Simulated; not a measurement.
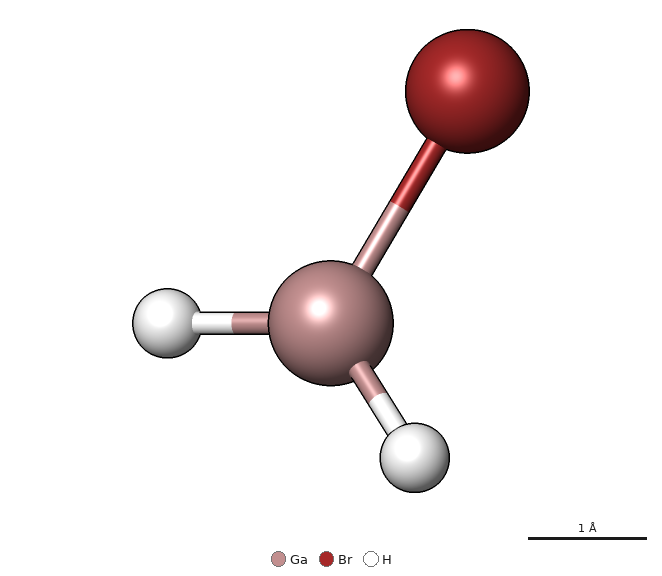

The picture comes from a calculation with the program.

Every bond is drawn as one stick, whatever its order.

### Which formula does it have?

BrGaH2, 4 atoms: 1 bromine, 1 gallium and 2 hydrogen.

### Count the bonded pairs by element.

2 Ga–H, 1 Br–Ga. Sticks follow a distance rule.

The PBE0-D4/def2-TZVP relaxation behind this (4 atoms in its input) took 3.6 s (wall time) on 4 threads of Arm Neoverse V2. The host was shared, so the time is rough. The program was a development build.
